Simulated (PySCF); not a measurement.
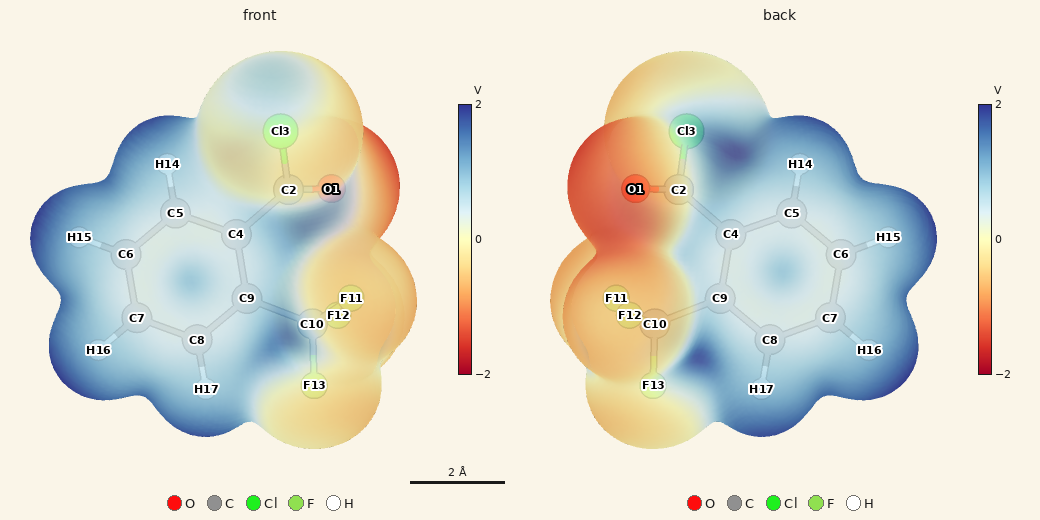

The picture shows: C8H4ClF3O. The electrostatic potential painted on the density surface at 0.004 e/bohr³, seen from the front and from behind; red is negative and blue positive.

Geometry: GFN2-xTB.

Level of theory: PBE0/pcSseg-1, SCF density, gas phase, non-relativistic in PySCF.

```yaml
atoms:
  - { symbol: O, position_ang: [-2.6882, 1.1754, 0.2527] }
  - { symbol: C, position_ang: [-1.5753, 1.5280, 0.0565] }
  - { symbol: Cl, position_ang: [-1.2458, 3.1983, -0.4287] }
  - { symbol: C, position_ang: [-0.3309, 0.7417, 0.1832] }
  - { symbol: C, position_ang: [0.7761, 1.2881, 0.8271] }
  - { symbol: C, position_ang: [1.9232, 0.5377, 1.0108] }
  - { symbol: C, position_ang: [1.9843, -0.7649, 0.5453] }
  - { symbol: C, position_ang: [0.8977, -1.3178, -0.1118] }
  - { symbol: C, position_ang: [-0.2589, -0.5733, -0.2928] }
  - { symbol: C, position_ang: [-1.4165, -1.1868, -1.0426] }
  - { symbol: F, position_ang: [-1.9375, -0.3521, -1.9541] }
  - { symbol: F, position_ang: [-2.4125, -1.5724, -0.2363] }
  - { symbol: F, position_ang: [-1.0433, -2.2853, -1.7213] }
  - { symbol: H, position_ang: [0.7230, 2.3018, 1.1917] }
  - { symbol: H, position_ang: [2.7717, 0.9733, 1.5155] }
  - { symbol: H, position_ang: [2.8779, -1.3529, 0.6861] }
  - { symbol: H, position_ang: [0.9482, -2.3268, -0.4912] }
```

### Describe the electrostatic potential map.

The most negative region (about −1.4 V) lies over O1, the most positive (about +1.9 V) over C2, C10, H15 and H16. Cl3 shows a σ-hole: about +0.8 V at the tip opposite its bond, against about +0.1 V on its flanks. O1 is a likely acceptor of a hydrogen bond.

Run time: the PBE0/pcSseg-1 NMR shielding run behind this (17 atoms in its input) took 5.8 min (wall time) on one thread of Intel Xeon at 2.5 GHz, with a peak memory of 1.1 GiB. The host was shared with other jobs, which can slow a run.
